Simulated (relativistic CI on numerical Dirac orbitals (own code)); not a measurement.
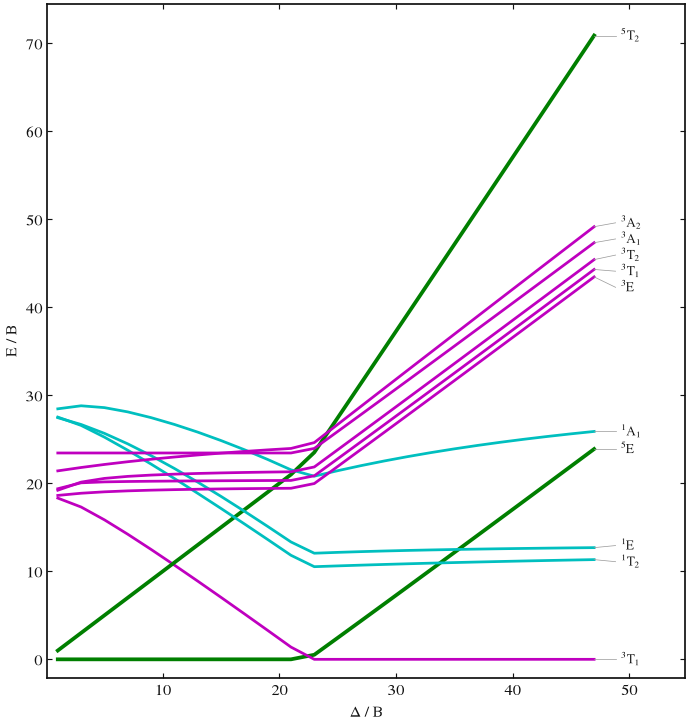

Term energies above the ground term against the cubic field splitting, with B = 310 cm⁻¹, C = 1,120 cm⁻¹. Parametric ligand-field model of a d shell (Racah B and C, crystal field, no spin-orbit coupling), computed by exact diagonalisation. Parity subscripts are left off.

**For which dⁿ configuration and site is this Tanabe–Sugano diagram drawn?**

d⁴ in an octahedral field (d⁶ in a tetrahedral field gives the same diagram). The ground state changes: ⁵E from Δ/B = 1.00, then ³T₁ from Δ/B = 23.0. This is a change of spin, from S = 2.0 to S = 1.0, between Δ/B = 21.0 and Δ/B = 23.0. At Δ/B = 37.0 the lowest spin-allowed transitions from ³T₁ go to ³E at 10,400 cm⁻¹ (959 nm), ³T₁ at 10,700 cm⁻¹ (936 nm) and ³T₂ at 11,000 cm⁻¹ (907 nm).
